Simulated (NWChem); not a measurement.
**Energy and gradient calculation of C3H6F2O**

System: C3H6F2O, SMILES CC(O)(F)CF.
Method: HF/3-21G, RHF (NWChem 7.3.0).

The geometry comes from this level: PBE0-D4/def2-TZVP.

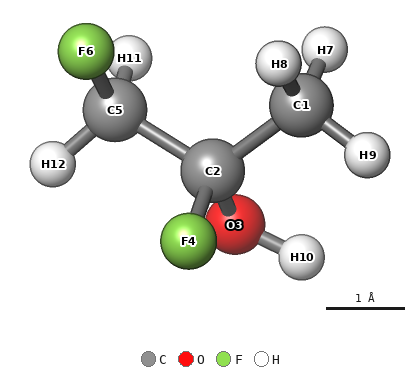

**Figure 1.** The structure (ball-and-stick view, seen at a tilt; atoms are numbered from 1 in the order of the input). Bond lengths as drawn: C–C 1.51 to 1.52 Å, C–F 1.37 to 1.39 Å, C–H 1.09 Å, C–O 1.38 Å and H–O 0.96 Å.

## The input
```
start c3h6f2o
memory stack 880 mb heap 220 mb global 1100 mb

geometry units angstroms noautosym nocenter noautoz
   C       -1.223800       0.373000      -0.223300
   C        0.207400      -0.083700      -0.361800
   O        0.334600      -1.405900      -0.733200
   F        0.800100       0.716200      -1.333100
   C        1.027700       0.053800       0.906400
   F        0.955400       1.339700       1.384400
   H       -1.744200      -0.240700       0.513000
   H       -1.257700       1.415500       0.090400
   H       -1.730200       0.284000      -1.187500
   H       -0.263600      -1.583100      -1.465600
   H        0.642600      -0.628800       1.667700
   H        2.069600      -0.185100       0.681700
end

basis spherical bse
   * library 3-21G
end

scf
   thresh 1e-08
   maxiter 80
   noprint "final vectors analysis"
end

task scf gradient
```

Run as:
```bash
nwchem c3h6f2o.nw > c3h6f2o.out
```

## What the program printed
```
Northwest Computational Chemistry Package (NWChem) 7.3.0
             --------------------------------------------------------

           Job information
           ---------------

    nwchem branch   = 7.3.0
    use scalapack   = T
    input           = c3h6f2o.nw
    prefix          = c3h6f2o.
    data base       = ./c3h6f2o.db
    status          = startup
    nproc           =        1

           Memory information
           ------------------

    heap     =     28835834 doubles =      220.0 Mbytes
    stack    =    115343359 doubles =      880.0 Mbytes
    global   =    144179200 doubles =     1100.0 Mbytes (distinct from heap & stack)
    total    =    288358393 doubles =     2200.0 Mbytes
    verify   = yes
    hardfail = no

           Directory information
           ---------------------

  0 permanent = .
  0 scratch   = .

                                NWChem Input Module
                                -------------------

 Scaling coordinates for geometry "geometry" by  1.889725989
 (inverse scale =  0.529177249)

                             Geometry "geometry" -> ""
                             -------------------------

 Output coordinates in angstroms (scale by  1.889725989 to convert to a.u.)

  No.       Tag          Charge          X              Y              Z
 ---- ---------------- ---------- -------------- -------------- --------------
    1 C                    6.0000    -1.22380000     0.37300000    -0.22330000
    2 C                    6.0000     0.20740000    -0.08370000    -0.36180000
    3 O                    8.0000     0.33460000    -1.40590000    -0.73320000
    4 F                    9.0000     0.80010000     0.71620000    -1.33310000
    5 C                    6.0000     1.02770000     0.05380000     0.90640000
    6 F                    9.0000     0.95540000     1.33970000     1.38440000
    7 H                    1.0000    -1.74420000    -0.24070000     0.51300000
    8 H                    1.0000    -1.25770000     1.41550000     0.09040000
    9 H                    1.0000    -1.73020000     0.28400000    -1.18750000
   10 H                    1.0000    -0.26360000    -1.58310000    -1.46560000
   11 H                    1.0000     0.64260000    -0.62880000     1.66770000
   12 H                    1.0000     2.06960000    -0.18510000     0.68170000

      Atomic Mass
      -----------

      C                 12.000000
      O                 15.994910
      F                 18.998400
      H                  1.007825

 Effective nuclear repulsion energy (a.u.)     270.3811376215

            Nuclear Dipole moment (a.u.)
            ----------------------------
        X                 Y               Z
 ---------------- ---------------- ----------------
    30.7280784099    15.8289117981    -6.0025256301

            XYZ format geometry
            -------------------
    12
 geometry
 C                    -1.22380000     0.37300000    -0.22330000
 C                     0.20740000    -0.08370000    -0.36180000
 O                     0.33460000    -1.40590000    -0.73320000
 F                     0.80010000     0.71620000    -1.33310000
 C                     1.02770000     0.05380000     0.90640000
 F                     0.95540000     1.33970000     1.38440000
 H                    -1.74420000    -0.24070000     0.51300000
 H                    -1.25770000     1.41550000     0.09040000
 H                    -1.73020000     0.28400000    -1.18750000
 H                    -0.26360000    -1.58310000    -1.46560000
 H                     0.64260000    -0.62880000     1.66770000
 H                     2.06960000    -0.18510000     0.68170000

 ==============================================================================
                                internuclear distances
 ------------------------------------------------------------------------------
       center one      |      center two      | atomic units |  angstroms
 ------------------------------------------------------------------------------
    2 C                |   1 C                |     2.85098  |     1.50867
    3 O                |   2 C                |     2.60640  |     1.37925
    4 F                |   2 C                |     2.62839  |     1.39088
    5 C                |   2 C                |     2.86599  |     1.51662
    6 F                |   5 C                |     2.59605  |     1.37377
    7 H                |   1 C                |     2.06109  |     1.09068
    8 H                |   1 C                |     2.05830  |     1.08920
    9 H                |   1 C                |     2.06495  |     1.09272
   10 H                |   3 O                |     1.81812  |     0.96211
   11 H                |   5 C                |     2.06476  |     1.09262
   12 H                |   5 C                |     2.06415  |     1.09230
 ------------------------------------------------------------------------------
                         number of included internuclear distances:         11
 ==============================================================================

 ==============================================================================
                                 internuclear angles
 ------------------------------------------------------------------------------
        center 1       |       center 2       |       center 3       |  degrees
 ------------------------------------------------------------------------------
    2 C                |   1 C                |   7 H                |   110.14
    2 C                |   1 C                |   8 H                |   110.22
    2 C                |   1 C                |   9 H                |   109.51
    7 H                |   1 C                |   8 H                |   109.22
    7 H                |   1 C                |   9 H                |   109.19
    8 H                |   1 C                |   9 H                |   108.52
    1 C                |   2 C                |   3 O                |   113.73
    1 C                |   2 C                |   4 F                |   107.11
    1 C                |   2 C                |   5 C                |   114.14
    3 O                |   2 C                |   4 F                |   108.90
    3 O                |   2 C                |   5 C                |   105.20
    4 F                |   2 C                |   5 C                |   107.54
    2 C                |   3 O                |  10 H                |   108.92
    2 C                |   5 C                |   6 F                |   110.33
    2 C                |   5 C                |  11 H                |   109.59
    2 C                |   5 C                |  12 H                |   108.91
    6 F                |   5 C                |  11 H                |   108.89
    6 F                |   5 C                |  12 H                |   109.06
   11 H                |   5 C                |  12 H                |   110.05
 ------------------------------------------------------------------------------
                            number of included internuclear angles:         19
 ==============================================================================

 Summary of "ao basis" -> "" (spherical)
 ------------------------------------------------------------------------------
       Tag                 Description            Shells   Functions and Types
 ---------------- ------------------------------  ------  ---------------------
 *                           3-21G                    on all atoms

                      Basis "ao basis" -> "ao basis" (spherical)
                      -----
  [basis functions not shown]

 Summary of "ao basis" -> "ao basis" (spherical)
 ------------------------------------------------------------------------------
       Tag                 Description            Shells   Functions and Types
 ---------------- ------------------------------  ------  ---------------------
 C                           3-21G                   5        9   3s2p
 O                           3-21G                   5        9   3s2p
 F                           3-21G                   5        9   3s2p
 H                           3-21G                   2        2   2s

                                 NWChem SCF Module
                                 -----------------

  ao basis        = "ao basis"
  functions       =    66
  atoms           =    12
  closed shells   =    25
  open shells     =     0
  charge          =   0.00
  wavefunction    = RHF
  input vectors   = atomic
  output vectors  = ./c3h6f2o.movecs
  use symmetry    = F
  symmetry adapt  = F

 Summary of "ao basis" -> "ao basis" (spherical)
 ------------------------------------------------------------------------------
       Tag                 Description            Shells   Functions and Types
 ---------------- ------------------------------  ------  ---------------------
 C                           3-21G                   5        9   3s2p
 O                           3-21G                   5        9   3s2p
 F                           3-21G                   5        9   3s2p
 H                           3-21G                   2        2   2s

 Forming initial guess at       0.0s

      Superposition of Atomic Density Guess
      -------------------------------------

 Sum of atomic energies:        -387.45188325

      Non-variational initial energy
      ------------------------------

 Total energy =    -390.082322
 1-e energy   =   -1072.099520
 2-e energy   =     411.636061
 HOMO         =      -0.325600
 LUMO         =       0.163386

 Starting SCF solution at       0.1s

 ----------------------------------------------
         Quadratically convergent ROHF

 Convergence threshold     :          1.000E-08
 Maximum no. of iterations :           80
 Final Fock-matrix accuracy:          1.000E-10
 ----------------------------------------------

              iter       energy          gnorm     gmax       time
             ----- ------------------- --------- --------- --------
                 1     -388.5953768332  1.29D+00  1.91D-01      0.3
                 2     -388.6911090556  3.82D-01  6.15D-02      0.8
                 3     -388.7014142427  2.23D-02  3.39D-03      1.2
                 4     -388.7014732968  3.49D-04  9.82D-05      1.9
                 5     -388.7014733092  1.08D-07  1.64D-08      3.0
                 6     -388.7014733092  8.81D-10  1.56D-10      3.7

       Final RHF  results
       ------------------

         Total SCF energy =   -388.701473309234
      One-electron energy =  -1074.350211107657
      Two-electron energy =    415.267600176899
 Nuclear repulsion energy =    270.381137621525

        Time for solution =      3.6s

             Final eigenvalues
             -----------------

              1
    1  -26.1436
    2  -26.1421
    3  -20.4849
    4  -11.3275
    5  -11.2591
    6  -11.1821
    7   -1.5948
    8   -1.5780
    9   -1.4080
   10   -1.0636
   11   -0.9800
   12   -0.8297
   13   -0.7438
   14   -0.7243
   15   -0.7179
   16   -0.6665
   17   -0.6545
   18   -0.6262
   19   -0.6152
   20   -0.5808
   21   -0.5558
   22   -0.5362
   23   -0.5164
   24   -0.5024
   25   -0.4741
   26    0.2436
   27    0.2667
   28    0.2863
   29    0.3250
   30    0.3312
   31    0.3427
   32    0.3746
   33    0.4239
   34    0.4453
   35    0.4776

 center of mass
 --------------
 x =   0.71894451 y =   0.38848195 z =  -0.12977201

 moments of inertia (a.u.)
 ------------------
         627.738413756011         -46.090087597899         -74.821220860952
         -46.090087597899         566.068034675660        -127.517061644821
         -74.821220860952        -127.517061644821         497.598301793352

  Mulliken analysis of the total density
  --------------------------------------

    Atom       Charge   Shell Charges
 -----------   ------   -------------------------------------------------------
    1 C    6     6.64   1.99  0.36  1.65  1.14  1.50
    2 C    6     5.42   1.99  0.39  1.51  0.79  0.74
    3 O    8     8.71   1.99  0.41  2.12  1.52  2.67
    4 F    9     9.41   1.99  0.44  2.46  1.57  2.96
    5 C    6     5.96   1.99  0.38  1.57  0.97  1.06
    6 F    9     9.40   1.99  0.44  2.46  1.56  2.96
    7 H    1     0.78   0.47  0.32
    8 H    1     0.74   0.46  0.28
    9 H    1     0.78   0.46  0.32
   10 H    1     0.60   0.42  0.18
   11 H    1     0.79   0.48  0.31
   12 H    1     0.76   0.48  0.28

       Multipole analysis of the density wrt the origin
       ------------------------------------------------

     L   x y z        total         open         nuclear
     -   - - -        -----         ----         -------
     0   0 0 0     -0.000000      0.000000     50.000000

     1   1 0 0     -0.899002      0.000000     30.728078
     1   0 1 0     -0.730951      0.000000     15.828912
     1   0 0 1     -0.087894      0.000000     -6.002526

     2   2 0 0    -24.911033      0.000000    152.972645
     2   1 1 0     -0.487652      0.000000     29.213341
     2   1 0 1      2.134895      0.000000     39.407422
     2   0 2 0    -28.868897      0.000000    151.964320
     2   0 1 1      0.144433      0.000000     61.182347
     2   0 0 2    -25.778058      0.000000    180.815435

                              NWChem Gradients Module
                              -----------------------

  wavefunction    =   RHF

                         RHF ENERGY GRADIENTS

    atom               coordinates                        gradient
                 x          y          z           x          y          z
   1 C      -2.312647   0.704868  -0.421976    0.008520  -0.002786  -0.003365
   2 C       0.391929  -0.158170  -0.683703   -0.006273  -0.013811  -0.015757
   3 O       0.632302  -2.656766  -1.385547    0.004263   0.010379   0.000612
   4 F       1.511970   1.353422  -2.519194   -0.002945  -0.006528   0.006700
   5 C       1.942071   0.101667   1.712848   -0.007131   0.028013   0.000357
   6 F       1.805444   2.531666   2.616137    0.004955  -0.022101  -0.005349
   7 H      -3.296060  -0.454857   0.969429   -0.003380  -0.003323   0.004932
   8 H      -2.376708   2.674907   0.170831   -0.002180   0.007050   0.001943
   9 H      -3.269604   0.536682  -2.244050   -0.002097  -0.001311  -0.005254
  10 H      -0.498132  -2.991625  -2.769582   -0.000481   0.008865   0.005640
  11 H       1.214338  -1.188260   3.151496   -0.004151  -0.004354   0.010260
  12 H       3.910977  -0.349788   1.288226    0.010900  -0.000093  -0.000718

                 ----------------------------------------
                 |  Time  |  1-e(secs)   |  2-e(secs)   |
                 ----------------------------------------
                 |  CPU   |       0.00   |       0.52   |
                 ----------------------------------------
                 |  WALL  |       0.00   |       0.52   |
                 ----------------------------------------

 Task  times  cpu:        4.2s     wall:        4.2s
 Total times  cpu:        4.3s     wall:        4.3s
```

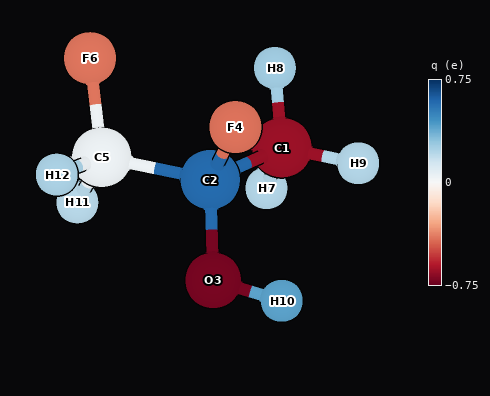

**Figure 2.** Mulliken charges, as the colour of each atom (ball-and-stick view, seen at a tilt; atoms are numbered from 1 in the order of the input). By element: C −0.64 to +0.58, O −0.71, F −0.41 to −0.40 and H +0.21 to +0.40 e.

## Results in brief

```csv
quantity,value
outcome,converged
total energy,−388.701473 hartree
basis functions,66
largest force,1.487 eV/Å
dipole moment,2.95 D
hardware,"1 thread of AMD EPYC (Zen 3), 16 GiB of memory available, shared host"
wall time,5.4 s
peak memory,0.097 GiB
```
